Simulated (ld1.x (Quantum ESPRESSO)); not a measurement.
# Pseudopotential generation for Ni: ultrasoft, LDA (PW92)

Aim: build the potential from the settings below, then test how well it stands in for the atom: other configurations, scattering, ghost states and the plane-wave cutoff that it needs.

Program: ld1.x (Quantum ESPRESSO) 7.5. Reference atom: LDA (PW92), scalar-relativistic, spherical and spin-unpolarised. All values are calculated.

## (1) The atom and the settings

The settings as typed:

- element: nickel (Ni, Z = 28)
- type: ultrasoft
- frozen core: [Ar]
- valence charge: 10
- reference configuration: 3d8 4s1 4p0 (charge +1)
- partial waves: 4s (bound): rcut 1.25, rcutus 1.75 bohr; 4s channel at -0.1 Ry: rcut 1.25, rcutus 1.75 bohr; 4p (bound, empty): rcut 2.30, rcutus 3.05 bohr; 4p channel at 1.9 Ry: rcut 2.30, rcutus 3.05 bohr; 3d (bound): rcut 0.85, rcutus 0.90 bohr; 3d channel at 0.95 Ry: rcut 0.85, rcutus 0.90 bohr
- local potential: all-electron potential smoothed inside 1.00 bohr (lloc = -2)
- core correction: a·sin(br)/r model core inside 0.40 bohr
- augmentation charge: PSQ, radius 0.75 bohr

The nodes and maxima of the atom's own shells, from an earlier all-electron run, set the scale for the radii.

All-electron outer shells of the reference configuration (LDA (PW92), scalar-relativistic, ld1.x):

```csv
shell,level (eV),outermost node (bohr),outermost maximum (bohr)
3s,-119.69,0.30,0.64
3p,-80.46,0.27,0.65
3d,-18.26,–,0.63
4s,-13.51,0.92,2.10
4p,-7.79,1.00,2.67
```

## (2) Generation

The input, Ni.in:

```
 &input
   title='Ni', zed=28., rel=1, dft='PW', iswitch=3,
   config='[Ar] 3d8 4s1 4p0',
   nld=3, rlderiv=3.30, eminld=-3.0, emaxld=5.0, deld=0.02
 /
 &inputp
   pseudotype=3, tm=.true., lloc=-2, rcloc=1.00,
   nlcc=.true., rcore=0.40,
   which_augfun='PSQ', rmatch_augfun=0.75,
   file_pseudopw='Ni.UPF', file_wfcaegen='ae.wfc', file_wfcncgen='nc.wfc', file_beta='beta', file_chi='chi', file_wfcusgen='us.wfc'
 /
6
4S  1  0   1.00   0.00  1.25  1.75  0.0
4S  1  0   0.00  -0.10  1.25  1.75  0.0
4P  2  1   0.00   0.00  2.30  3.05  0.0
4P  2  1   0.00   1.90  2.30  3.05  0.0
3D  3  2   8.00   0.00  0.85  0.90  0.0
3D  3  2   0.00   0.95  0.85  0.90  0.0
 &test
   configts(1)='3d8 4s1 4p0'
 /
```

Started as:

```sh
$ ld1.x < Ni.in > Ni.out
```

The output, Ni.out (without the banner and most projector matrices):

```text
     Program LD1 v.7.5
     --------------------------- All-electron run ----------------------------

     Ni
     scalar relativistic calculation

     atomic number is 28.00
     dft =PW   lsd =0 sic =0 latt =0  beta=0.20 tr2=1.0E-14
     Exchange-correlation= PW
                           (   1   4   0   0   0   0   0)
     mesh =1195 r(mesh) =  98.77016 a.u. xmin = -7.00 dx = 0.01250
     1 Ry =  13.60569312 eV, c = 137.03599908

     n l     nl                  e(Ry)          e(Ha)          e(eV)
     1 0     1S 1( 2.00)      -603.0089      -301.5045     -8204.3546
     2 0     2S 1( 2.00)       -72.6808       -36.3404      -988.8729
     2 1     2P 1( 6.00)       -62.7101       -31.3551      -853.2150
     3 0     3S 1( 2.00)        -8.7971        -4.3986      -119.6910
     3 1     3P 1( 6.00)        -5.9137        -2.9569       -80.4604
     3 2     3D 1( 8.00)        -1.3424        -0.6712       -18.2636
     4 0     4S 1( 1.00)        -0.9927        -0.4963       -13.5058
     4 1     4P 1( 0.00)        -0.5728        -0.2864        -7.7934

     final scf error:  3.6E-15 reached in  28 iterations

     Etot =   -3035.414623 Ry,   -1517.707312 Ha,  -41298.919866 eV

     Ekin =    3076.272099 Ry,    1538.136049 Ha,   41854.814138 eV
     Encl =   -7272.873036 Ry,   -3636.436518 Ha,  -98952.478644 eV
     Eh   =    1282.174966 Ry,     641.087483 Ha,   17444.879124 eV
     Exc  =    -120.988653 Ry,     -60.494327 Ha,   -1646.134484 eV

     normalization and overlap integrals

     s(1S/1S) =  1.000000  <r> =   0.0542  <r2> =    0.0039  r(max) =   0.0353
     s(2S/2S) =  1.000000  <r> =   0.2454  <r2> =    0.0711  r(max) =   0.2055
     s(2P/2P) =  1.000000  <r> =   0.2155  <r2> =    0.0570  r(max) =   0.1641
     s(3S/3S) =  1.000000  <r> =   0.7418  <r2> =    0.6363  r(max) =   0.6410
     s(3P/3P) =  1.000000  <r> =   0.7798  <r2> =    0.7188  r(max) =   0.6491
     s(3D/3D) =  1.000000  <r> =   0.9915  <r2> =    1.3091  r(max) =   0.6252
     s(4S/4S) =  1.000000  <r> =   2.5189  <r2> =    7.2765  r(max) =   2.1018
     s(4P/4P) =  1.000000  <r> =   3.2129  <r2> =   11.9431  r(max) =   2.6652

     ------------------------ End of All-electron run ------------------------

     --------------------- Generating US pseudopotential ---------------------

      Generating local potential from pseudized AE potential:
      Matching radius rcloc =   1.0000
      Enforcing V''(0)=0 (lloc=-2)

      Local pseudo, rcloc= 0.993 Estimated cut-off energy=    32.11 Ry

      Computing core charge for nlcc:

       r > 0.40 : true rho core
       r < 0.40 : rho core = a sin(br)/r    a=  31.23  b=   5.38

      Integrated core pseudo-charge :  10.04
      Wfc-us  4S rcutus= 1.764  Estimated cut-off energy=    13.33 Ry
      Wfc-us  4S rcutus= 1.764  Estimated cut-off energy=    14.39 Ry
      Wfc-us  4P rcutus= 3.058  Estimated cut-off energy=     8.21 Ry
      Wfc-us  4P rcutus= 3.058  Estimated cut-off energy=    17.10 Ry
      Wfc-us  3D rcutus= 0.898  Estimated cut-off energy=   140.44 Ry
      Wfc-us  3D rcutus= 0.898  Estimated cut-off energy=   150.51 Ry

     Q pseudized with Bessel functions
     Expected ecutrho=     808.5158 due to l1=  2   l2=  2

     ------------------- End of pseudopotential generation -------------------

     [... the all-electron block is printed once more ...]


     Computing logarithmic derivative in   3.31701
     Computing logarithmic derivative in   3.31701
     Computing the partial wave expansion
     R is outside the sphere for l=    0 j= 0.00
     R is outside the sphere for l=    0 j= 0.00
     R is outside the sphere for l=    1 j= 0.00
     R is outside the sphere for l=    1 j= 0.00
     R is outside the sphere for l=    2 j= 0.00
     R is outside the sphere for l=    2 j= 0.00

     ---------------------- Testing the pseudopotential ----------------------

     Ni
     scalar relativistic calculation

     atomic number is 28.00   valence charge is 10.00
     dft =PW   lsd =0 sic =0 latt =0  beta=0.20 tr2=1.0E-14
     mesh =1195 r(mesh) =  98.77016 xmin = -7.00 dx = 0.01250

     n l     nl             e AE (Ry)        e PS (Ry)    De AE-PS (Ry)
     3 2     3D   1( 8.00)       -1.34235       -1.34236        0.00000
     1 0     4S   1( 1.00)       -0.99266       -0.99266        0.00000
     2 1     4P   1( 0.00)       -0.57281       -0.57281        0.00000

     eps = 5.1E-17  iter =  8

     Etot =   -3035.414623 Ry,   -1517.707312 Ha,  -41298.919866 eV
     Etotps =  -104.640064 Ry,     -52.320032 Ha,   -1423.700599 eV

     Ekin =      89.105326 Ry,      44.552663 Ha,    1212.339724 eV
     Encl =    -211.102065 Ry,    -105.551033 Ha,   -2872.189920 eV
     Ehrt =      73.931031 Ry,      36.965516 Ha,    1005.882926 eV
     Ecxc =     -42.292218 Ry,     -21.146109 Ha,    -575.414943 eV
     (Ecc =     -21.109809 Ry,     -10.554904 Ha,    -287.213581 eV)
     Epseu=     -14.282138 Ry,      -7.141069 Ha,    -194.318387 eV

     ---------------------- End of pseudopotential test ----------------------
```

Wall time 0.72 s (1 thread of Neoverse-V2, shared host). This counts the later configuration tests of the new file too.

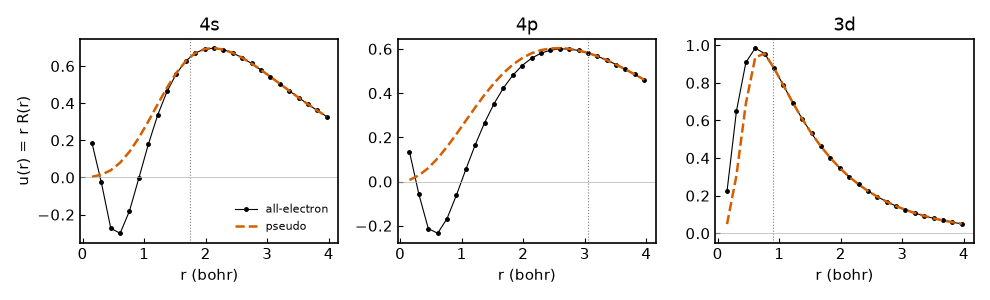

Bound waves of the atom and their pseudo partners (4s, 4p, 3d), with the matching radii dotted. The curves join 26 sampled radii, too few to resolve the innermost nodes.

## (3) Transferability test

The input, Ni.test.in:

```
 &input
   title='Ni', zed=28., rel=1, dft='PW', iswitch=2,
   config='[Ar] 3d8 4s1 4p0'
 /
 &test
   file_pseudo='Ni.UPF', nconf=10,
   configts(1)='3d8 4s1 4p0',
   configts(2)='3d8 4s2 4p0',
   configts(3)='3d8 4s0 4p0',
   configts(4)='3d7 4s0 4p0',
   configts(5)='3d6 4s0 4p0',
   configts(6)='3d8 4s1 4p1',
   configts(7)='3d8 4s1.5 4p0',
   configts(8)='3d7 4s2 4p1',
   configts(9)='3d8 4s1 4p0', lsdts(9)=1,
   configts(10)='3d8 4s2 4p0', lsdts(10)=1
 /
```

Started as:

```sh
$ ld1.x < Ni.test.in > Ni.test.out
```

Ni.test.out, the pseudopotential blocks:

```text
     ---------------------- Testing the pseudopotential ----------------------

     Ni
     scalar relativistic calculation

     atomic number is 28.00   valence charge is 10.00
     dft =PW   lsd =0 sic =0 latt =0  beta=0.20 tr2=1.0E-14
     mesh =1195 r(mesh) =  98.77016 xmin = -7.00 dx = 0.01250

     n l     nl             e AE (Ry)        e PS (Ry)    De AE-PS (Ry)
     3 2     3D   1( 8.00)       -1.34235       -1.34236        0.00000
     1 0     4S   1( 1.00)       -0.99266       -0.99266        0.00000
     2 1     4P   1( 0.00)       -0.57281       -0.57281        0.00000

     eps = 5.1E-17  iter =  8

     Etot =   -3035.414623 Ry,   -1517.707312 Ha,  -41298.919866 eV
     Etotps =  -104.640064 Ry,     -52.320032 Ha,   -1423.700599 eV

     Ekin =      89.105326 Ry,      44.552663 Ha,    1212.339724 eV
     Encl =    -211.102065 Ry,    -105.551033 Ha,   -2872.189920 eV
     Ehrt =      73.931031 Ry,      36.965516 Ha,    1005.882926 eV
     Ecxc =     -42.292218 Ry,     -21.146109 Ha,    -575.414943 eV
     (Ecc =     -21.109809 Ry,     -10.554904 Ha,    -287.213581 eV)
     Epseu=     -14.282138 Ry,      -7.141069 Ha,    -194.318387 eV

     ---------------------- End of pseudopotential test ----------------------
```

9 tests gave no usable energy difference (3d8 4s2 4p0; 3d8 4s0 4p0; 3d7 4s0 4p0; 3d6 4s0 4p0; others); the test run stopped with "negative rho".

## (4) Logarithmic derivatives

Taken from the files of the generation run. The phase is arctan(r·u′/u) with u = r·R, unwrapped, with energies in Ry. A pole is an energy at which the radial function vanishes at the test radius. The pseudo phase is shifted by a multiple of π to meet the all-electron one at the reference energy. Levels narrower than the energy grid can be missing from the poles. The last column is the largest difference on the grid between −1 and +1 Ry.

```tsv
channel	radius (bohr)	reference (Ry)	poles AE	poles PS	window around the reference with phases within 0.05 rad (Ry)	largest difference near zero (rad)
s	3.32	-0.99	-0.51, 3.90	-0.51, 3.90	the whole range	0.000
p	3.32	-0.57	0.24, 4.73	0.24, 4.26	below 4.5	0.001
d	3.32	-1.34	-1.32, 1.62	-1.32, 1.62	the whole range	0.000
```

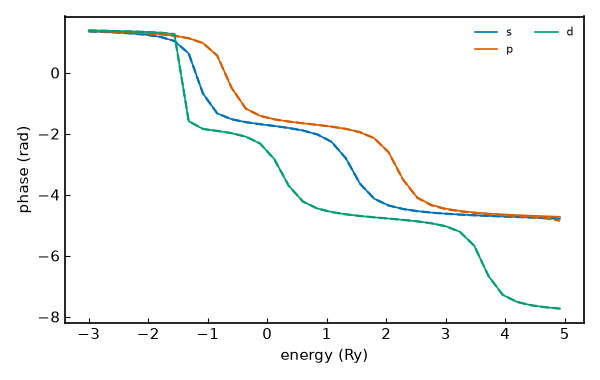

All-electron (solid) and pseudo (dashed) phases against energy.

## (5) Plane-wave convergence, by spherical Bessel functions

This step uses the generator's waves and projectors in a separate script. Basis: spherical Bessel functions vanishing at 20 bohr, q² up to the cutoff; potential fixed at the reference.

All-electron valence levels (Ry): 4s -0.9927, 4p -0.5728, 3d -1.3423. The lowest levels of each channel (Ry) by cutoff; the last column sums, over occupied levels, occupation times the distance from the level at 400 Ry. A positive value at high cutoff is not a bound level.

| cutoff (Ry) | s #1 | s #2 | p #1 | d #1 | f #1 | Σ f·Δε (mRy) |
| --- | --- | --- | --- | --- | --- | --- |
| 8 | -1.8467 | -0.9461 | -0.5727 | -0.2243 | -0.0498 | 8991.7 |
| 15 | -4.7730 | -0.9924 | -0.5728 | -0.2422 | -0.0498 | 8801.8 |
| 25 | -5.8609 | -0.9926 | -0.5728 | -0.2585 | -0.0498 | 8671.3 |
| 40 | -6.0929 | -0.9927 | -0.5728 | -0.2658 | -0.0498 | 8612.4 |
| 55 | -6.1018 | -0.9927 | -0.5728 | -0.2752 | -0.0498 | 8537.9 |
| 70 | -6.1019 | -0.9927 | -0.5728 | -0.3845 | -0.0498 | 7663.5 |
| 100 | -6.1026 | -0.9927 | -0.5728 | -1.2741 | -0.0498 | 546.0 |
| 140 | -6.1028 | -0.9927 | -0.5728 | -1.3409 | -0.0498 | 12.0 |
| 180 | -6.1028 | -0.9927 | -0.5728 | -1.3415 | -0.0498 | 7.0 |
| 200 | -6.1028 | -0.9927 | -0.5728 | -1.3420 | -0.0498 | 3.0 |
| 230 | -6.1028 | -0.9927 | -0.5728 | -1.3423 | -0.0498 | 1.0 |
| 300 | -6.1028 | -0.9927 | -0.5728 | -1.3423 | -0.0498 | 0.5 |
| 400 | -6.1028 | -0.9927 | -0.5728 | -1.3424 | -0.0498 | 0.0 |

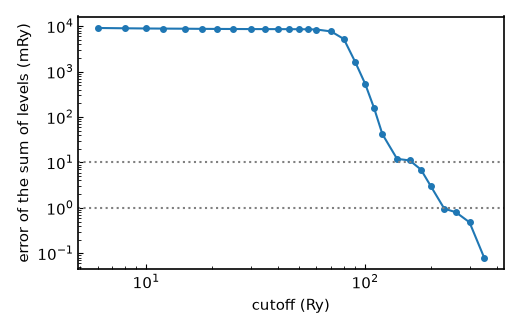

Occupation-weighted error of the valence levels against the cutoff; the dotted lines mark 10 and 1 mRy.

The sum stays within 10 mRy from 180 Ry and within 1 mRy from 230 Ry. The sum leaves out empty levels, which can need more. Ghost test: ghost state, bound below the all-electron valence or empty levels of the same l: s at -83.0 eV.

## (6) Summary of results

| quantity | value |
| --- | --- |
| cutoffs for 10 and 1 mRy, occupied levels | 180 Ry and 230 Ry |
| bound ghosts | s at -83.03 eV |
| configuration tests | no usable energy difference |
| largest phase difference near zero energy, channels read | 0.001 rad |
| lowest eigenvalue of the overlap (Bessel basis) | 0.287 (p) |
| density cutoff estimated by the generator | 809 Ry |

A bound ghost (s) makes it unfit for use: electrons can fall into a state that the atom doesn't have. The test run broke off, so later configurations gave nothing; no test gave an energy difference. The potential is very hard: the looser tolerance needs 180 Ry. The slowest occupied level is 3d: taken alone it needs 180 Ry to come within 1 mRy, against 15 Ry for 4s. Near zero energy the phases of the channels with partial waves agree within 0.001 rad. All of this concerns the isolated atom, not yet a solid.
